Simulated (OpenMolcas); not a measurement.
**Run report: NiH9O6 (charge −1), single-point calculation (part 1 of 2)**

NiH9O6, charge −1, computed with CASPT2/ANO-RCC-VDZP, DKH2 (OpenMolcas 26.06).

The geometry is that of the parent species in another charge or spin state. The geometry comes from this level: GFN2-xTB.

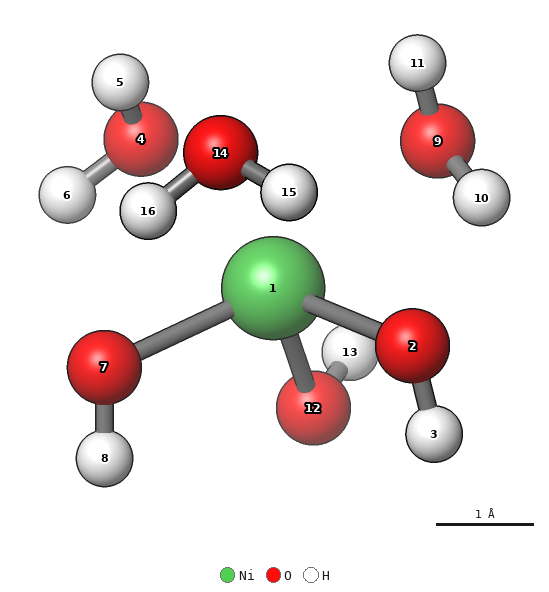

The structure (ball-and-stick view, seen at a tilt; atoms are numbered from 1 in the order of the input). Sticks mark near contacts. Bond lengths as drawn: H–O 0.96 to 0.98 Å and Ni–O 2.02 to 2.07 Å.

Results in brief

| quantity | value |
| --- | --- |
| outcome | converged |
| total energy | −1975.826777 hartree |
| CASSCF energy | −1974.005066 hartree |
| basis functions | 163 |
| hardware | 1 thread of Arm Neoverse V1, 24 GiB of memory available, shared host |
| wall time | 98 s |
| peak memory | 0.28 GiB |

Notes

The run takes a singlet; with an open-shell metal another spin state may lie lower.

Input
```
* H9NiO6 CASPT2

&GATEWAY
  Coord=geom.xyz
  Basis=ANO-RCC-VDZP
  Group=NoSym
  RICD

&SEWARD

&RASSCF
  FileOrb=$CurrDir/step2.RasOrb
  Spin=1
  Nactel=8 0 0
  Inactive=39
  Ras2=5
  OrbListing=Nothing

&CASPT2
  Imaginary=0.1
```

File geom.xyz
```
16

Ni     0.136840     0.397590     0.121340
O     -0.447480    -0.039700     2.060170
H     -0.156850     0.665210     2.641320
O      0.195700     0.068180    -2.178050
H      0.187190    -0.897170    -2.225900
H      1.113600     0.336780    -2.312860
O      2.143130    -0.012440     0.047400
H      2.630530     0.660960     0.524900
O     -2.164610     0.163000    -0.087250
H     -2.090350     0.095000     0.882780
H     -2.346600    -0.728570    -0.409250
O      0.186000     2.415130     0.212540
H     -0.571210     2.688630    -0.315620
O      0.157750    -1.972890     0.032380
H     -0.093980    -1.994160     0.966540
H      1.120340    -1.845560     0.039570
```

Launch command:
```bash
export MOLCAS_MEM=1860
pymolcas step7.inp > step7.log
```

What the program printed
```
--- Start Module: gateway ---

                                              &GATEWAY

                       available to each process: 1.9 GB of memory, 1 thread

++    Symmetry information:
      ---------------------

                    Character Table for C1

                             E
                    a        1  x, y, xy, Rz, z, xz, Ry, yz, Rx, I
--

++    Basis set information:
      ----------------------

      Basis set label: NI.ANO-RCC...5S4P2D1F.

      Electronic valence basis set:
      ------------------
      Associated Effective Charge  28.000000 au
      Associated Actual Charge     28.000000 au
      Nuclear Model: Point charge

      Shell  nPrim  nBasis  Cartesian Spherical Contaminant
         s      21       5        X
         p      15       4        X
         d      10       2                 X
         f       6       1                 X

      Basis set label: O.ANO-RCC...3S2P1D.

      Electronic valence basis set:
      ------------------
      Associated Effective Charge   8.000000 au
      Associated Actual Charge      8.000000 au
      Nuclear Model: Point charge

      Shell  nPrim  nBasis  Cartesian Spherical Contaminant
         s      14       3        X
         p       9       2        X
         d       4       1                 X

      Basis set label: H.ANO-RCC...2S1P.

      Electronic valence basis set:
      ------------------
      Associated Effective Charge   1.000000 au
      Associated Actual Charge      1.000000 au
      Nuclear Model: Point charge

      Shell  nPrim  nBasis  Cartesian Spherical Contaminant
         s       8       2        X
         p       4       1        X

      Basis set label: O.ANO-RCC...3S2P1D.

      Electronic valence basis set:
      ------------------
      Associated Effective Charge   8.000000 au
      Associated Actual Charge      8.000000 au
      Nuclear Model: Point charge

      Shell  nPrim  nBasis  Cartesian Spherical Contaminant
         s      14       3        X
         p       9       2        X
         d       4       1                 X

      Basis set label: H.ANO-RCC...2S1P.

      Electronic valence basis set:
      ------------------
      Associated Effective Charge   1.000000 au
      Associated Actual Charge      1.000000 au
      Nuclear Model: Point charge

      Shell  nPrim  nBasis  Cartesian Spherical Contaminant
         s       8       2        X
         p       4       1        X

      Basis set label: O.ANO-RCC...3S2P1D.

      Electronic valence basis set:
      ------------------
      Associated Effective Charge   8.000000 au
      Associated Actual Charge      8.000000 au
      Nuclear Model: Point charge

      Shell  nPrim  nBasis  Cartesian Spherical Contaminant
         s      14       3        X
         p       9       2        X
         d       4       1                 X

      Basis set label: H.ANO-RCC...2S1P.

      Electronic valence basis set:
      ------------------
      Associated Effective Charge   1.000000 au
      Associated Actual Charge      1.000000 au
      Nuclear Model: Point charge

      Shell  nPrim  nBasis  Cartesian Spherical Contaminant
         s       8       2        X
         p       4       1        X

      Basis set label: O.ANO-RCC...3S2P1D.

      Electronic valence basis set:
      ------------------
      Associated Effective Charge   8.000000 au
      Associated Actual Charge      8.000000 au
      Nuclear Model: Point charge

      Shell  nPrim  nBasis  Cartesian Spherical Contaminant
         s      14       3        X
         p       9       2        X
         d       4       1                 X

      Basis set label: H.ANO-RCC...2S1P.

      Electronic valence basis set:
      ------------------
      Associated Effective Charge   1.000000 au
      Associated Actual Charge      1.000000 au
      Nuclear Model: Point charge

      Shell  nPrim  nBasis  Cartesian Spherical Contaminant
         s       8       2        X
         p       4       1        X

      Basis set label: O.ANO-RCC...3S2P1D.

      Electronic valence basis set:
      ------------------
      Associated Effective Charge   8.000000 au
      Associated Actual Charge      8.000000 au
      Nuclear Model: Point charge

      Shell  nPrim  nBasis  Cartesian Spherical Contaminant
         s      14       3        X
         p       9       2        X
         d       4       1                 X

      Basis set label: H.ANO-RCC...2S1P.

      Electronic valence basis set:
      ------------------
      Associated Effective Charge   1.000000 au
      Associated Actual Charge      1.000000 au
      Nuclear Model: Point charge

      Shell  nPrim  nBasis  Cartesian Spherical Contaminant
         s       8       2        X
         p       4       1        X

      Basis set label: O.ANO-RCC...3S2P1D.

      Electronic valence basis set:
      ------------------
      Associated Effective Charge   8.000000 au
      Associated Actual Charge      8.000000 au
      Nuclear Model: Point charge

      Shell  nPrim  nBasis  Cartesian Spherical Contaminant
         s      14       3        X
         p       9       2        X
         d       4       1                 X

      Basis set label: H.ANO-RCC...2S1P.

      Electronic valence basis set:
      ------------------
      Associated Effective Charge   1.000000 au
      Associated Actual Charge      1.000000 au
      Nuclear Model: Point charge

      Shell  nPrim  nBasis  Cartesian Spherical Contaminant
         s       8       2        X
         p       4       1        X
--

++    Molecular structure info:
      -------------------------

                    ************************************************
                    **** Cartesian Coordinates / bohr, angstrom ****
                    ************************************************

     Center  Label                x              y              z                     x              y              z
        1      NI1              0.258590       0.751336       0.229299              0.136840       0.397590       0.121340
        2      O2              -0.845615      -0.075022       3.893157             -0.447480      -0.039700       2.060170
        3      H3              -0.296404       1.257065       4.991371             -0.156850       0.665210       2.641320
        4      O4               0.369819       0.128842      -4.115918              0.195700       0.068180      -2.178050
        5      H5               0.353738      -1.695406      -4.206341              0.187190      -0.897170      -2.225900
        6      H6               2.104399       0.636422      -4.370672              1.113600       0.336780      -2.312860
        7      O7               4.049929      -0.023508       0.089573              2.143130      -0.012440       0.047400
        8      H8               4.970981       1.249033       0.991917              2.630530       0.660960       0.524900
        9      O9              -4.090520       0.308025      -0.164879             -2.164610       0.163000      -0.087250
       10      H10             -3.950189       0.179524       1.668212             -2.090350       0.095000       0.882780
       11      H11             -4.434431      -1.376798      -0.773370             -2.346600      -0.728570      -0.409250
       12      O12              0.351489       4.563934       0.401642              0.186000       2.415130       0.212540
       13      H13             -1.079430       5.080774      -0.596435             -0.571210       2.688630      -0.315620
       14      O14              0.298104      -3.728222       0.061189              0.157750      -1.972890       0.032380
       15      H15             -0.177596      -3.768416       1.826496             -0.093980      -1.994160       0.966540
       16      H16              2.117136      -3.487603       0.074776              1.120340      -1.845560       0.039570

                    *************************************************
                    **** InterNuclear Distances / bohr, angstrom ****
                    *************************************************

     Atom centers         bohr        angstrom
    8 H8        7 O7      1.811608        0.958662
    3 H3        2 O2      1.811674        0.958697
   13 H13      12 O12     1.819564        0.962872
   11 H11       9 O9      1.824052        0.965247
    6 H6        4 O4      1.825186        0.965847
    5 H5        4 O4      1.826558        0.966573
   15 H15      14 O14     1.828719        0.967717
   16 H16      14 O14     1.834927        0.971002
   10 H10       9 O9      1.842940        0.975242
   16 H16      15 H15     2.900547        1.534903
    6 H6        5 H5      2.920486        1.545455
   11 H11      10 H10     2.935635        1.553471
   12 O12       1 NI1     3.817622        2.020198
   10 H10       2 O2      3.827996        2.025688
    7 O7        1 NI1     3.872229        2.049095
    2 O2        1 NI1     3.914842        2.071645
   16 H16       7 O7      3.966845        2.099164
   15 H15       2 O2      4.284682        2.267356
    9 O9        1 NI1     4.389380        2.322760
    4 O4        1 NI1     4.390989        2.323611
   14 O14       1 NI1     4.482885        2.372241
   10 H10       1 NI1     4.484558        2.373126
   13 H13       1 NI1     4.606102        2.437444
   16 H16       1 NI1     4.631055        2.450649
   14 O14       5 H5      4.727288        2.501573
    8 H8        1 NI1     4.799575        2.539826
   15 H15       1 NI1     4.813466        2.547177
    3 H3        1 NI1     4.820903        2.551112
    7 O7        6 H6      4.910639        2.598598
    6 H6        1 NI1     4.957817        2.623564
   16 H16       5 H5      4.964828        2.627274
   10 H10       3 H3      5.055159        2.675075
    5 H5        1 NI1     5.066607        2.681133
    9 O9        2 O2      5.209970        2.756998
   11 H11       1 NI1     5.249643        2.777991
   14 O14       7 O7      5.272750        2.790219
   14 O14      11 H11     5.350007        2.831102
   14 O14       2 O2      5.416451        2.866262
   15 H15      10 H10     5.462942        2.890865
   15 H15      11 H11     5.531707        2.927253
    7 O7        4 O4      5.590400        2.958312
   16 H16       8 H8      5.605471        2.966288
   13 H13       9 O9      5.659685        2.994976
--

            Nuclear Potential Energy            635.82246244 au

--- Stop Module: gateway /rc=_RC_ALL_IS_WELL_ ---
--- Module gateway spent 4 seconds ---

--- Start Module: seward ---

                                              &SEWARD

                       available to each process: 1.9 GB of memory, 1 thread

               SEWARD will generate:
                  Multipole Moment integrals up to order  2
                  Kinetic Energy integrals
                  Nuclear Attraction integrals (point charge)
                  One-Electron Hamiltonian integrals
                  Velocity integrals
                  Relativistic Douglas-Kroll-Hess integrals:
                    - Parametrization         : EXP
                    - DKH order of Hamiltonian: 2
                    - DKH order of Properties : 0
                         - multipole moment operators
                         - electric potential operators
                         - contact operators
                  Orbital angular momentum around (  0.1026   0.3704   0.0952 )
                  Velocity quadrupole around (  0.1026   0.3704   0.0952 )
                  Atomic mean-field integrals
                  RI decomposed two-electron repulsion integrals stored Cholesky style
                   - acCD auxiliary basis
                   - CD Threshold:   1.00E-04

                   Integrals are discarded if absolute value <: 1.00E-14
                   Integral cutoff threshold is set to       <: 1.00E-16

            Nuclear Potential Energy            635.82246244 au

      Basis set specifications :
      Symmetry species         a
      Basis functions          163

--- Stop Module: seward /rc=_RC_ALL_IS_WELL_ ---
--- Module seward spent 13 seconds ---

--- Start Module: rasscf ---

                                              &RASSCF

                       available to each process: 1.9 GB of memory, 1 thread

      Header of the ONEINT file:
      --------------------------

      OrdInt status: non-squared

      Cartesian coordinates in angstrom:
      -----------------------------------------------------
      No.  Label        X            Y            Z
      -----------------------------------------------------
       1   NI1        0.13684000   0.39759000   0.12134000
       2   O2        -0.44748000  -0.03970000   2.06017000
       3   H3        -0.15685000   0.66521000   2.64132000
       4   O4         0.19570000   0.06818000  -2.17805000
       5   H5         0.18719000  -0.89717000  -2.22590000
       6   H6         1.11360000   0.33678000  -2.31286000
       7   O7         2.14313000  -0.01244000   0.04740000
       8   H8         2.63053000   0.66096000   0.52490000
       9   O9        -2.16461000   0.16300000  -0.08725000
      10   H10       -2.09035000   0.09500000   0.88278000
      11   H11       -2.34660000  -0.72857000  -0.40925000
      12   O12        0.18600000   2.41513000   0.21254000
      13   H13       -0.57121000   2.68863000  -0.31562000
      14   O14        0.15775000  -1.97289000   0.03238000
      15   H15       -0.09398000  -1.99416000   0.96654000
      16   H16        1.12034000  -1.84556000   0.03957000
      -----------------------------------------------------
      Nuclear repulsion energy =  635.82246244

++    Wave function specifications:
      -----------------------------

      Number of closed shell electrons          78
      Number of electrons in active shells       8
      Max number of holes in RAS1 space          0
      Max nr of electrons in RAS3 space          0
      Number of inactive orbitals               39
      Number of active orbitals                  5
      Number of secondary orbitals             119
      Spin quantum number                      0.0
      State symmetry                             1
--

++    Orbital specifications:
      -----------------------

      Symmetry species                           1
                                                 a
      Frozen orbitals                            0
      Inactive orbitals                         39
      Active orbitals                            5
      RAS1 orbitals                              0
      RAS2 orbitals                              5
      RAS3 orbitals                              0
      Secondary orbitals                       119
      Deleted orbitals                           0
      Number of basis functions                163
--

++    CI expansion specifications:
      ----------------------------

      Number of CSFs                            15
      Number of spin combinations               15
      Number of determinants                    25
      Number of root(s) required                 1
      Root chosen for geometry opt.              1
      CI root used                               1

      highest root included in the CI            1
      max. size of the explicit Hamiltonian     15
--

++    Optimization specifications:
      ----------------------------

      RASSCF algorithm: LK RI/DF
      Maximum number of macro iterations       200
      Maximum number of SX iterations          100
      Threshold for RASSCF energy            1.000E-08
      Threshold for max MO rotation          1.000E-01
      Threshold for max BLB element          1.000E-04
      Level shift parameter                  5.000E-01
      Make Quasi-Newton update
--

      The MO-coefficients are taken from the file:
      step2.RasOrb
      Title: RASSCF average (pseudo-natural) orbitals

      Total molecular charge   -1.00
```
